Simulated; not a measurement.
# Scatterers in a linear B chain, part 3 of 5

Aim: how strongly do single defects scatter electrons in this chain?

DFT PBE, plane waves, PAW; relaxation of a chain's period (the session's first sound run).

So far. Step 3 (The wire at its relaxed period): At the computed energy nearest the Fermi level there are 2 channels a spin, and the thermal average gives 2.00 G₀. Step 4 (Relaxing the junction, 16 atoms, spin collinear, defect …): The largest force component on a free atom ends at 0.023 eV/Å, under the limit of 0.03. W ends nearest to B at 2.22 Å and B at 2.22 Å; its sphere holds +1.81 μB.

## (6) Relaxation of the scattering region, 16 atoms, spin none, defect one B replaced by N

This step: DFT PBE, plane waves, PAW; relaxation of a junction in a chain, ends held.

System of this step: linear B chain, one B replaced by N. The cell holds 16 atoms: 15 B and 1 N. Its edges and angles: a = 7.500 Å, b = 7.500 Å, c = 24.551 Å, α = 90.0°, β = 90.0°, γ = 90.0°. Regions: held atoms, 8 atoms (8 B); free atoms, 8 atoms (7 B and 1 N). Vacuum lies along a and b. The structure's axis is c.

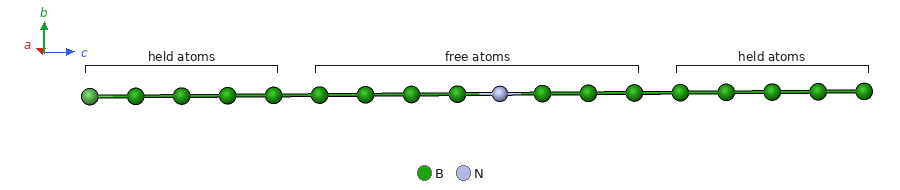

The cell of this step (boron green, nitrogen light blue). Some periodic images of atoms are drawn too.

8 atoms at the defect are free to relax, while 8 stay where the perfect chain has them, so that the ends still repeat as a lead.

input.yaml reads:

```yaml
crystal:
  lattice:
    - [7.5, 0.0, 0.0]
    - [0.0, 7.5, 0.0]
    - [0.0, 0.0, 24.5507607315]
  atoms:
    - { symbol: B, position: [0.5, 0.5, 0.0] }
    - { symbol: B, position: [0.5, 0.5, 0.063095705] }
    - { symbol: B, position: [0.5, 0.5, 0.126191409] }
    - { symbol: B, position: [0.5, 0.5, 0.189287114] }
    - { symbol: B, position: [0.5, 0.5, 0.252382818] }
    - { symbol: B, position: [0.5, 0.5, 0.315478523] }
    - { symbol: B, position: [0.5, 0.5, 0.378574227] }
    - { symbol: B, position: [0.5, 0.5, 0.441669932] }
    - { symbol: "N", position: [0.5, 0.5, 0.5] }
    - { symbol: B, position: [0.5, 0.5, 0.558330068] }
    - { symbol: B, position: [0.5, 0.5, 0.621425773] }
    - { symbol: B, position: [0.5, 0.5, 0.684521477] }
    - { symbol: B, position: [0.5, 0.5, 0.747617182] }
    - { symbol: B, position: [0.5, 0.5, 0.810712886] }
    - { symbol: B, position: [0.5, 0.5, 0.873808591] }
    - { symbol: B, position: [0.5, 0.5, 0.936904295] }
kpoints:
  mp_grid: { grid: [1, 1, 3] }
scf:
  occupations: { method: fermi_dirac, width: 0.05 }
hamiltonian:
  xc: pbe
relax:
  constraints: [{ sites: [0, 1, 2, 3, 12, 13, 14, 15] }]
  f_tol: 0.03
  max_steps: 40
```

Command:

```console
$ dft run input.yaml --threads 4 --pin off --max-ram 8192MiB --backend cpu --events-out ev --progress --plain --runs-dir out
```

Numbers of over 12 decimals in the logs are rounded to 6 here.

What it wrote:

```text
[...]
Crystal: 16 atoms, lattice volume = 1380.980 Å³
Basis set: ecut = 420 eV, 26987 PW (Γ), exchange–correlation on 108×108×360 points (8 copies of the dense FFT grid, shifted against one another)
Bands: 41, of which v1, the nominal top of the filled ones, is band 25 counted from 1 (24 counted from 0)
Symmetry: 8 space group operations
k-points: 2 of 3 (time reversal used)
[...]
SCF iter   1: F=—  HF=-2699.480303 eV  |F-HF|=—  |Δ(HF+E_count)|=         —  Δρ=3.83e-3  dr2=7.97e-1  ethr=1.77e-3  ⟨swp⟩=5.0  Hψ=342  notcnv=0  defer=9
[...]
SCF iter   7: F=-2699.433208 eV  HF=-2699.433208 eV  |F-HF|=3.02e-7  |Δ(HF+E_count)|=   1.66e-6  Δρ=8.57e-6  dr2=1.59e-6  ethr=4.50e-8  ⟨swp⟩=4.0  Hψ=240  notcnv=0
SCF 1 converged in 7 iterations: F = -2699.433208 eV  dr2 = 1.59e-6
[...]
relax step   1: F+E_penalty+E_count = -2699.43320776 eV  Δ(F+E_penalty+E_count) = +0.000e0 eV  max|allowed force component| = 5.667e0 eV/Å  Δτ_max = 0.0000 Å  (7 SCF iters, dr2 threshold 2.25e-5 eV, accepted)
[...]
SCF iter   6: F=-2700.010457 eV  HF=-2700.010461 eV  |F-HF|=3.66e-6  |Δ(HF+E_count)|=   1.17e-5  Δρ=1.95e-5  dr2=1.05e-5  ethr=2.00e-7  ⟨swp⟩=3.0  Hψ=263  notcnv=0
SCF 2 converged in 6 iterations: F = -2700.010457 eV  dr2 = 1.05e-5
[...]
relax step   2: F+E_penalty+E_count = -2700.01045700 eV  Δ(F+E_penalty+E_count) = -5.772e-1 eV  max|allowed force component| = 2.057e0 eV/Å  Δτ_max = 0.0901 Å  (6 SCF iters, dr2 threshold 1.00e-4 eV, accepted)
SCF iter   1: F=—  HF=-2700.097262 eV  |F-HF|=—  |Δ(HF+E_count)|=         —  Δρ=2.88e-3  dr2=1.44e-1  ethr=2.49e-3  ⟨swp⟩=4.0  Hψ=232  notcnv=0  defer=8
[...]
SCF iter   5: F=-2700.071862 eV  HF=-2700.071907 eV  |F-HF|=4.41e-5  |Δ(HF+E_count)|=   1.89e-5  Δρ=3.08e-5  dr2=5.38e-5  ethr=2.00e-7  ⟨swp⟩=3.0  Hψ=272  notcnv=0
SCF 3 converged in 5 iterations: F = -2700.071862 eV  dr2 = 5.38e-5
[...]
relax step   3: F+E_penalty+E_count = -2700.07186241 eV  Δ(F+E_penalty+E_count) = -6.141e-2 eV  max|allowed force component| = 4.012e-1 eV/Å  Δτ_max = 0.0448 Å  (5 SCF iters, dr2 threshold 1.00e-4 eV, accepted)
[...]
relax step   4: F+E_penalty+E_count = -2700.07485245 eV  Δ(F+E_penalty+E_count) = -2.990e-3 eV  max|allowed force component| = 1.314e-2 eV/Å  Δτ_max = 0.0079 Å  (4 SCF iters, dr2 threshold 1.01e-5 eV, accepted)
[...]
SCF iter   4: F=-2700.074860 eV  HF=-2700.074860 eV  |F-HF|=8.68e-9  |Δ(HF+E_count)|=   2.14e-9  Δρ=4.49e-7  dr2=1.09e-8  ethr=2.00e-10  ⟨swp⟩=4.0  Hψ=240  notcnv=0
SCF 5 converged in 4 iterations: F = -2700.074860 eV  dr2 = 1.09e-8
relax step   5: F+E_penalty+E_count = -2700.07485995 eV  Δ(F+E_penalty+E_count) = -7.493e-6 eV  max|allowed force component| = 1.383e-2 eV/Å  Δτ_max = 0.0000 Å  (4 SCF iters, accepted)
[...]
the search or the solves at the SCF's close may have found levels that the self-consistency loop had missed (the run counts none). By its estimate they hold under 1e-12 electrons; where the run keeps them, the occupations were computed again with them
[...]
SCF converged after 4 iterations
Free energy (F): -2700.074860 eV
[...]
Internal energy: -2699.986249 eV  (E = F + TS)
E sigma→0 (E₀):  -2700.030555 eV
Entropy (-TS):   -0.088611 eV (-5.538 meV/atom)
Fermi energy:    -4.340393 eV
[...]
--- Forces (eV/Å), atoms counted from 1 ---
  atom   1  B     -0.00000000     0.00000000     0.00256314
  atom   2  B      0.00000000     0.00000000     0.11789383
  atom   3  B     -0.00000000     0.00000000    -0.09001215
  atom   4  B      0.00000000     0.00000000     0.87963352
  atom   5  B      0.00000000     0.00000000     0.00535704
  atom   6  B     -0.00000000     0.00000000     0.00833917
  atom   7  B      0.00000000     0.00000000    -0.00616691
  atom   8  B      0.00000000     0.00000000     0.01382536
  atom   9  N     -0.00000000     0.00000000    -0.00011025
  atom  10  B      0.00000000     0.00000000    -0.01343935
  atom  11  B      0.00000000     0.00000000     0.00418991
  atom  12  B      0.00000000     0.00000000    -0.00776322
  atom  13  B     -0.00000000     0.00000000    -1.01204229
  atom  14  B     -0.00000000     0.00000000     0.12121107
  atom  15  B     -0.00000000     0.00000000     0.05607547
  atom  16  B      0.00000000     0.00000000    -0.07956428
  max |Σ_I F_I| component: 9.94e-6 eV/Å
--- Band table (eV) ---
  k-point 0: bands = [... 21 lower, -5.1017, -4.6486, -4.6486, -4.5081, -4.5081, -3.6243, -3.6243, -3.3290, ... 12 higher]
  k-point 1: bands = [... 21 lower, -5.0345, -4.8108, -4.8108, -4.2901, -4.2901, -3.8939, -3.8939, -3.0121, ... 12 higher]
--- Relaxed structure (5 steps of the walk, 5 accepted, 0 SCFs on fresh bases) ---
  F+E_penalty+E_count = -2700.07485995 eV   max|allowed force component| = 1.383e-2 eV/Å
  atoms:
    - { symbol: B, position: [0.5, 0.5, 0.0] }
    - { symbol: B, position: [0.5, 0.5, 0.063095705] }
    - { symbol: B, position: [0.5, 0.5, 0.126191409] }
    - { symbol: B, position: [0.5, 0.5, 0.189287114] }
    - { symbol: B, position: [0.5, 0.5, 0.253994] }
    - { symbol: B, position: [0.5, 0.5, 0.318135] }
    - { symbol: B, position: [0.5, 0.5, 0.381604] }
    - { symbol: B, position: [0.5, 0.5, 0.446846] }
    - { symbol: N, position: [0.5, 0.5, 0.500765] }
    - { symbol: B, position: [0.5, 0.5, 0.554680] }
    - { symbol: B, position: [0.5, 0.5, 0.619922] }
    - { symbol: B, position: [0.5, 0.5, 0.683455] }
    - { symbol: B, position: [0.5, 0.5, 0.747617182] }
    - { symbol: B, position: [0.5, 0.5, 0.810712886] }
    - { symbol: B, position: [0.5, 0.5, 0.873808591] }
    - { symbol: B, position: [0.5, 0.5, 0.936904295] }
```

The job ended after 9.8 s (4 threads of Intel Xeon Platinum 8488C (Sapphire Rapids), shared host; peak memory 1.1 GiB).

The steps of the relaxation:

| step | energy less that of the first step (eV) | largest force component (eV/Å) |
| --- | --- | --- |
| 1 | 0.0000 | 5.6673 |
| 2 | -0.5772 | 2.0569 |
| 3 | -0.6387 | 0.4012 |
| 4 | -0.6416 | 0.0131 |
| 5 | -0.6417 | 0.0138 |

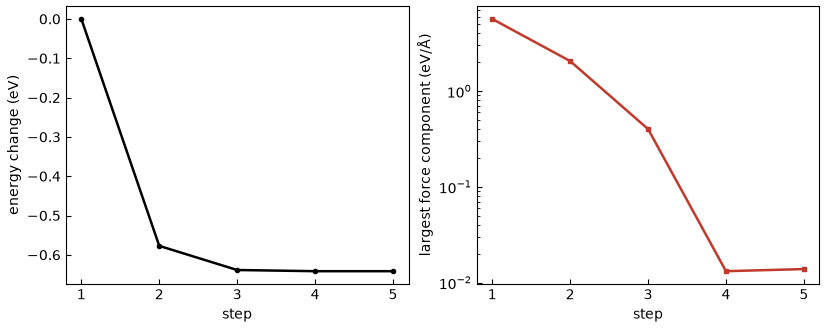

Energy and largest force along the relaxation.

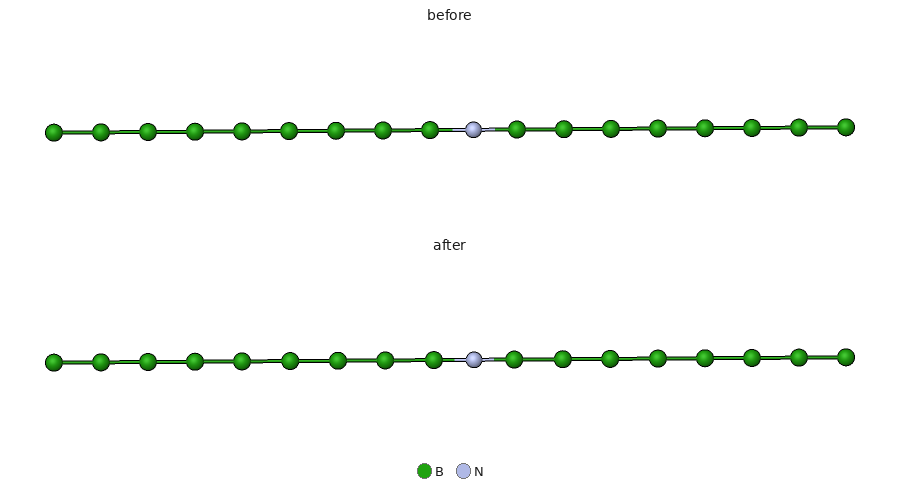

Before and after, at one scale.

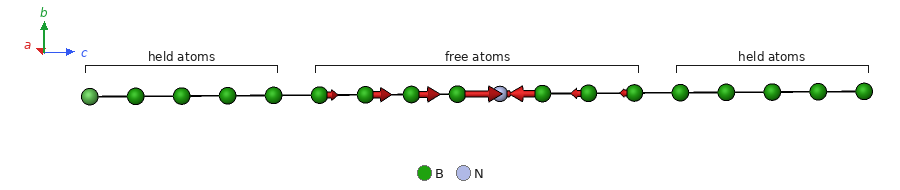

Displacements in the relaxation, exaggerated; the longest in the cell stands for 0.13 Å. Some periodic images of atoms are drawn too.

The atoms that moved most (Å):

| atom | dx | dy | dz | length |
| --- | --- | --- | --- | --- |
| B8 | 0.000 | 0.000 | 0.127 | 0.127 |
| B10 | 0.000 | 0.000 | -0.090 | 0.090 |
| B7 | 0.000 | 0.000 | 0.074 | 0.074 |
| B6 | 0.000 | 0.000 | 0.065 | 0.065 |
| B5 | 0.000 | 0.000 | 0.040 | 0.040 |
| B11 | 0.000 | 0.000 | -0.037 | 0.037 |
| B12 | 0.000 | 0.000 | -0.026 | 0.026 |
| N9 | 0.000 | 0.000 | 0.019 | 0.019 |

Numbers from this step:

* energy at zero smearing: -2700.0306 eV

The largest force component on a free atom ends at 0.014 eV/Å, under the limit of 0.03. N ends nearest to B at 1.32 Å and B at 1.32 Å.

## (7) Transmission, 16 atoms, defect one B replaced by N

This step: DFT PBE, plane waves, PAW; transmission of a junction in a chain.

The transmission is computed for this geometry, without spin, unlike the transmission run before.

input.yaml reads:

```yaml
crystal:
  lattice:
    - [7.5, 0.0, 0.0]
    - [0.0, 7.5, 0.0]
    - [0.0, 0.0, 24.5507607315]
  atoms:
    - { symbol: B, position: [0.5, 0.5, 0.0] }
    - { symbol: B, position: [0.5, 0.5, 0.063095705] }
    - { symbol: B, position: [0.5, 0.5, 0.126191409] }
    - { symbol: B, position: [0.5, 0.5, 0.189287114] }
    - { symbol: B, position: [0.5, 0.5, 0.2539939304] }
    - { symbol: B, position: [0.5, 0.5, 0.3181351129] }
    - { symbol: B, position: [0.5, 0.5, 0.3816039526] }
    - { symbol: B, position: [0.5, 0.5, 0.4468461406] }
    - { symbol: "N", position: [0.5, 0.5, 0.5007653678] }
    - { symbol: B, position: [0.5, 0.5, 0.5546801703] }
    - { symbol: B, position: [0.5, 0.5, 0.619922251] }
    - { symbol: B, position: [0.5, 0.5, 0.6834553225] }
    - { symbol: B, position: [0.5, 0.5, 0.747617182] }
    - { symbol: B, position: [0.5, 0.5, 0.810712886] }
    - { symbol: B, position: [0.5, 0.5, 0.873808591] }
    - { symbol: B, position: [0.5, 0.5, 0.936904295] }
kpoints:
  mp_grid: { grid: [1, 1, 5] }
scf:
  occupations: { method: fermi_dirac, width: 0.05 }
hamiltonian:
  xc: pbe
output:
  transmission:
    e_range: [-2, 2]
    de: 0.035
    kmesh: [1, 1]
    reduced_basis: true
    leads: [[15, 0]]
  dos: { projected: true, e_range: [-4, 3] }
  write_potential: true
  write_density: true
  volumetric_format: npy
```

What it wrote:

```text
[...]
Crystal: 16 atoms, lattice volume = 1380.980 Å³
Basis set: ecut = 420 eV, 26987 PW (Γ)
Bands: 41, of which v1, the nominal top of the filled ones, is band 25 counted from 1 (24 counted from 0)
Symmetry: 8 space group operations
[...]
k-points: 3 of 5 (time reversal used)
[...]
SCF iter   1: F=—  HF=-2700.184186 eV  |F-HF|=—  |Δ(HF+E_count)|=         —  Δρ=4.27e-3  dr2=1.50e0  ethr=1.77e-3  ⟨swp⟩=8.3  Hψ=642  notcnv=0  defer=12
[...]
SCF iter  10: F=-2700.077450 eV  HF=-2700.077450 eV  |F-HF|=3.81e-9  |Δ(HF+E_count)|=   6.67e-9  Δρ=6.74e-7  dr2=1.13e-8  ethr=2.00e-10  ⟨swp⟩=23.7  Hψ=803  notcnv=0
SCF 1 converged in 10 iterations: F = -2700.077450 eV  dr2 = 1.13e-8
[...]
transmission: 31 of 186 steps passed
transmission: 62 of 186 steps passed
[...]
transmission: 186 of 186 steps passed
WARN: The output density's exchange-correlation potential varies sharply where the density is thin. Do not read a vacuum level from v_tot or v_xc, or from such a field of the output density. On a cell that repeats whose density bears no net charge and no dipole along the vacuum's axis use v_es (v_loc + v_h of the components); under efield.dipole_correction with no amplitude use v_es + v_field, which holds any externa [...]
SCF converged after 10 iterations
Free energy (F): -2700.077450 eV
[...]
Internal energy: -2699.995551 eV  (E = F + TS)
E sigma→0 (E₀):  -2700.036501 eV
Entropy (-TS):   -0.081900 eV (-5.119 meV/atom)
Fermi energy:    -4.359137 eV
[...]
--- Band table (eV) ---
  k-point 0: bands = [... 21 lower, -5.1019, -4.6485, -4.6485, -4.5090, -4.5090, -3.6243, -3.6243, -3.3288, ... 12 higher]
  k-point 1: bands = [... 21 lower, -5.0730, -4.7378, -4.7378, -4.3993, -4.3993, -3.7617, -3.7617, -3.1736, ... 12 higher]
  k-point 2: bands = [... 21 lower, -5.0160, -4.8396, -4.8396, -4.2404, -4.2404, -3.9513, -3.9513, -2.9365, ... 12 higher]
--- Transmission ---
  basis      : 497 plane waves across, 31 finite elements along
  points     : 1, standing for a mesh of 1 x 1
[...]
crystal 0  : B1, at the sites [15, 0], period 1.5490 Å, over 12.39 Å; its Hamiltonian steps by up to 10.8 meV
[...]
filled         : 1.9 meV under the level at which it is neutral
    channels       : 2.000000e0 a spin
[...]
junction   : crystal 0 to crystal 0, -0.20 to 22.80 Å
    transmission   : 1.499941e0 a spin
    error estimate : 3.583188e-4 a spin from the reduction of the transverse basis, at the most 5.101773e-4 at -0.775000 eV
    conductance    : 2.0614e14 S/m² at 300 K (2.0611e14 on every other energy)
    error estimate : 0.0 % from the energy spacing and 0.0 % from band edges of the leads and from resonances (wavevectors taken as independent; lower de), 0.0 % from the reduction of the transverse basis, 0.3 % from the steps of its leads' Hamiltonians or their offsets (lay more layers), 0.0 % from the distance to neutral
    resistance     : 1.2211e-3 Ω µm² beyond half of each lead's own
```

Wall time 14 s (4 threads); peak memory 1.3 GiB.

This step gave:

```
energy at zero smearing                                      : -2700.0365 eV
transmission at the energy nearest the Fermi level, one spin : 1.500
step of the lead's Hamiltonian                               : 10.8 meV
conductance of the junction                                  : 1.497 G₀
```

Table of transmission, one spin by energy, zero at the Fermi level:

| energy (eV) | transmission, one spin |
| --- | --- |
| -2.0000 | 0 |
| -1.7550 | 0 |
| -1.5100 | 0 |
| -1.2650 | 0 |
| -0.9850 | 0 |
| -0.7400 | 0.627 |
| -0.4950 | 1.19 |
| -0.2500 | 1.47 |
| -0.0750 | 1.51 |
| -0.0050 | 1.50 |
| 0.2400 | 1.40 |
| 0.4850 | 1.29 |
| 0.7650 | 1.23 |
| 1.0100 | 1.25 |
| 1.2550 | 1.30 |
| 1.5000 | 1.38 |
| 1.7450 | 1.44 |

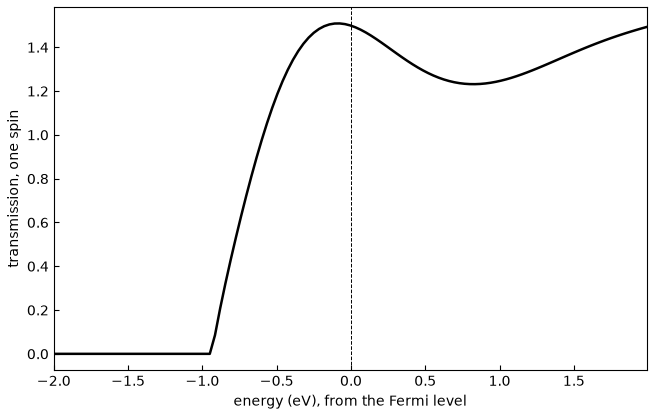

Transmission, one spin against energy.

Open channels of the lead, one spin against energy, zero at the Fermi level:

| energy (eV) | open channels of the lead, one spin |
| --- | --- |
| -0.985 | 0 |
| -0.495 | 2 |
| -0.005 | 2 |
| 0.485 | 2 |
| 1.010 | 2 |
| 1.500 | 2 |

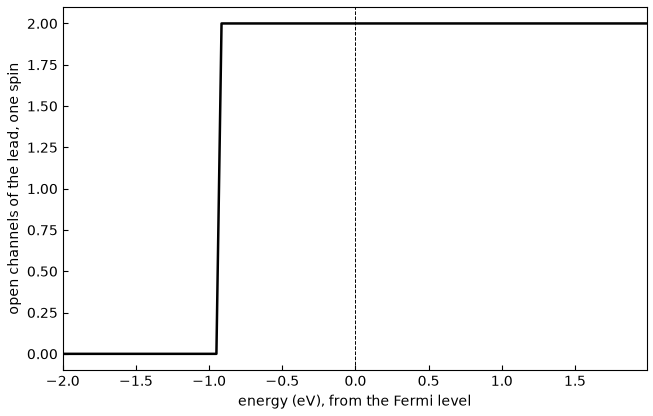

Open channels of the lead, one spin against energy.

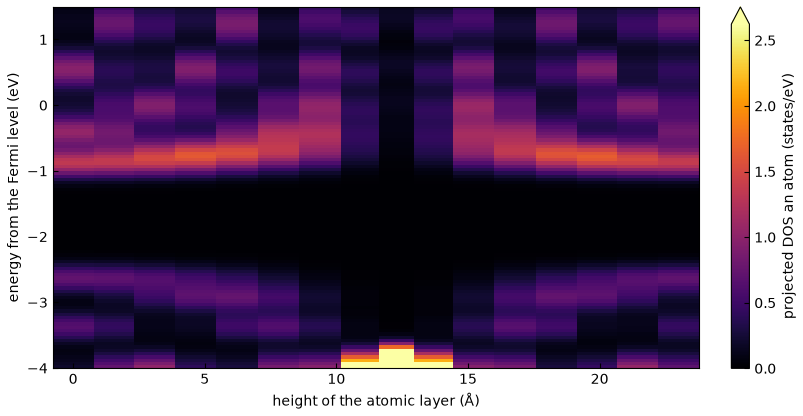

Projected DOS an atom over height of the atomic layer and energy from the Fermi level. Layers: B B B B B B B B N B B B B B B B (hydrogen named only where alone); broadened by a Gaussian of 0.15 eV, since few k-points sample the long cell.

By hand: the program gives 2.0614 × 10^14 S/m² over the cell's cross-section of 56.25 Å² = 5.625 × 10^-19 m², so one cell conducts 1.160 × 10^-4 S. Divided by G0 = 2e²/h = 7.748 × 10^-5 S this is 1.50 G0, a resistance of 8.62 kΩ.

The conductance is 1.50 G₀, with 2 channels a spin open in the lead. The lead's Hamiltonian steps by 10.8 meV, which the program lets pass, though it counts in the error estimate.

[end of part 3 of 5]

[Logs are printed without paths, hosts, clocks, repeated set-up lines and the standing remarks that a program may print on its own settings, such as how far it seeks lower states.]

[Hosts, paths, dates, database ids (printed as entryN), source tags and the programs' standing remarks are cut or masked in the printed files.]
